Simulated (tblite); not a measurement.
# SiNH3S2 (SMILES N[SiH]1SS1): GFN2-xTB

What is the energy change on altering one bond length of SiNH3S2 at GFN2-xTB? 

The results are computed with tblite 0.8.0.

22 further runs of the same task are left out: 22 set aside as unsound or not needed.

## (1) Starting point

SiNH3S2 has 7 atoms, charge 0, and is taken as a singlet. SMILES: `N[SiH]1SS1`. The coordinates come from a GFN2-xTB relaxation. This is one conformer, not always the lowest.

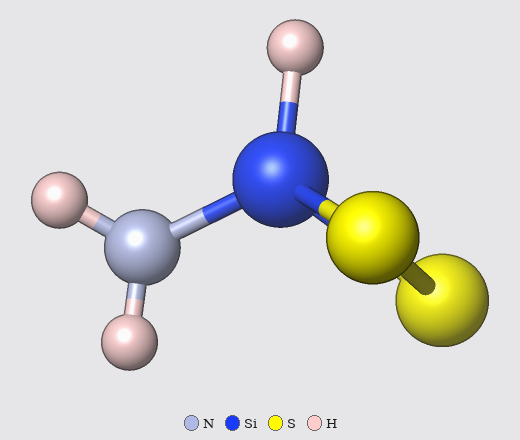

Viewed from a chosen angle; nitrogen light blue, silicon blue, sulfur yellow, hydrogen pink.

## (2) Energy and gradient at GFN2-xTB

The input, input.xyz:

```xyz
7

N     -0.818070     0.848240    -0.358450
Si     0.553290    -0.129000    -0.109540
S      0.834530    -1.218450     1.709430
S      0.160890    -2.218460    -0.057170
H     -0.754490     1.851170    -0.365970
H     -1.730800     0.533790    -0.066780
H      1.754660     0.332710    -0.751520
```

The input, calc.py:

```python
import json
import numpy as np
from ase.io import read
from tblite.ase import TBLite
from ase.units import Debye

mol = read("input.xyz")
start = mol.get_positions()

mol.calc = TBLite(
    method="GFN2-xTB",
    charge=0,
    accuracy=0.1,
    spin_polarization=1.0,
    verbosity=0,
)
print(f"Potential energy: {mol.get_potential_energy():.6f} eV")
print(f"Dipole: {np.linalg.norm(mol.get_dipole_moment()) / Debye:.4f} D")
print("Charges:", np.round(mol.get_charges(), 4))
print("Forces (eV/angstrom):")
for a, F in zip(mol, mol.get_forces()):
    print(f"{a.symbol:<2} {F[0]:11.6f} {F[1]:11.6f} {F[2]:11.6f}")
json.dump(dict(energy=mol.get_potential_energy(), forces=mol.get_forces().tolist(), dipole=mol.get_dipole_moment().tolist(), charges=mol.get_charges().tolist(),
               symbols=mol.get_chemical_symbols(), start=start.tolist(), final=mol.positions.tolist()), open("results.json", "w"))
```

On the command line:

```
$ python calc.py
```

The log of the run:

```text
Potential energy: -346.144047 eV
Dipole: 5.4692 D
Charges: [-0.3718  0.5397 -0.2531 -0.2528  0.1678  0.1973 -0.0271]
Forces (eV/angstrom):
N    -0.012198   -0.000174   -0.003150
Si    0.006019    0.005250    0.006388
S    -0.001483   -0.008778    0.001581
S     0.002455    0.010580    0.001053
H     0.007148   -0.007627   -0.001982
H     0.000925    0.001860    0.000504
H    -0.002865   -0.001111   -0.004394
```

It took 0.77 s on 1 thread of Intel Xeon at 2.70GHz, shared host; peak memory 0.086 GiB.

## (3) The distorted shape

The input, start.xyz:

```xyz
7

N     -0.837146     0.547324    -0.356194
Si     0.534214    -0.429916    -0.107284
S      0.815454    -1.519366     1.711686
S      0.141814    -2.519376    -0.054914
H     -0.754490     1.851170    -0.365970
H     -1.749876     0.232874    -0.064524
H      1.735584     0.031794    -0.749264
```

The input, run.py:

```python
"""GFN2-xTB energy and gradient with ASE"""
import json
import numpy as np
from ase.io import read
from tblite.ase import TBLite
from ase.units import Hartree
from ase.units import Debye

molecule = read("start.xyz")
start = molecule.get_positions()

molecule.calc = TBLite(method="GFN2-xTB", accuracy=0.1, spin_polarization=1.0, verbosity=0)
print(f"Energy: {molecule.get_potential_energy() / Hartree:.6f} Eh")
print(f"Dipole: {np.linalg.norm(molecule.get_dipole_moment()) / Debye:.4f} D")
for a, q in zip(molecule, molecule.get_charges()):
    print(f"{a.symbol}{a.index + 1} {q:+.4f}")
print("Forces (eV/angstrom):")
for a, F in zip(molecule, molecule.get_forces()):
    print(f"{a.symbol:<2} {F[0]:11.6f} {F[1]:11.6f} {F[2]:11.6f}")
json.dump(dict(energy=molecule.get_potential_energy(), forces=molecule.get_forces().tolist(), dipole=molecule.get_dipole_moment().tolist(), charges=molecule.get_charges().tolist(),
               symbols=molecule.get_chemical_symbols(), start=start.tolist(), final=molecule.positions.tolist()), open("results.json", "w"))
```

On the command line:

```
$ python run.py
```

The log of the run:

```text
Energy: -12.683694 Eh
Dipole: 5.4368 D
N1 -0.3335
Si2 +0.5304
S3 -0.2607
S4 -0.2501
H5 +0.1477
H6 +0.1981
H7 -0.0319
Forces (eV/angstrom):
N     0.458422    4.114190   -0.217463
Si   -0.033314    0.340795   -0.053031
S     0.019488   -0.035892    0.064405
S    -0.039757   -0.017255   -0.012962
H    -0.371720   -4.679158    0.164375
H    -0.028130    0.308970    0.045289
H    -0.004990   -0.031649    0.009386
```

Run time: 0.97 s. Hardware: 1 thread of Intel Xeon at 2.70GHz, shared host; peak memory 0.086 GiB.

## (4) Outcome

Level: GFN2-xTB.

```
                                                         quantity         value
                                        first shape: total energy  -12.72056 Eh
                                       first shape: dipole moment        5.47 D
                            first shape: largest force on an atom    0.013 eV/Å
                                    distorted shape: total energy  -12.68369 Eh
                                   distorted shape: dipole moment        5.44 D
                        distorted shape: largest force on an atom    4.697 eV/Å
energy change with the N1–H5 bond stretched from 1.005 to 1.306 Å      1.003 eV
```

**Reading.** With the N1–H5 bond stretched from 1.005 to 1.306 Å the energy rises by 1.00 eV (23 kcal/mol). Mulliken charges (distorted shape) run from -0.33 on N1 to +0.53 on Si2.
